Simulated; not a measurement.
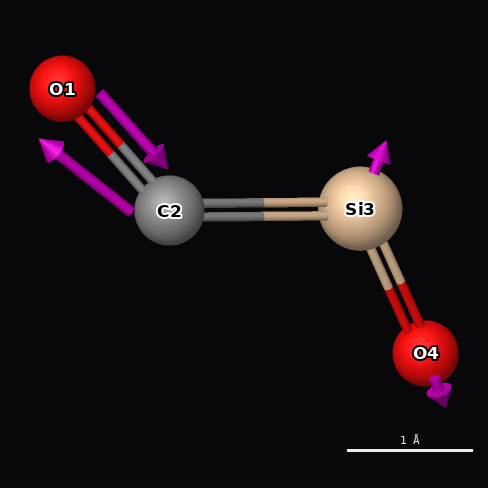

Arrows show the forces on the atoms, 0.09 Å of arrow for 1 eV/Å; forces under a tenth of the largest aren't drawn. Level of theory: PBE-D4/def2-TZVPP.

Q: On which atom is the force largest, and how large is it?

A: On C2: 11.18 eV/Å.

Q: Which bond do the forces act along most?

A: O1–C2, now 1.348 Å: the forces pull its atoms together, so a first step downhill shortens it.

List the force components in the frame of the picture (x right, y up, z towards the viewer), in eV/Å.

```
atom     Fx     Fy     Fz
  O1   6.08  −6.78  −2.50
  C2  −8.22   6.52   3.87
 Si3   1.14   2.98   0.22
  O4   1.00  −2.71  −1.59
```

Run time: the PBE-D4/def2-TZVPP run behind this (4 atoms in its input) took 0.9 s of wall time on 4 threads (processor not recorded). The program was a development build.
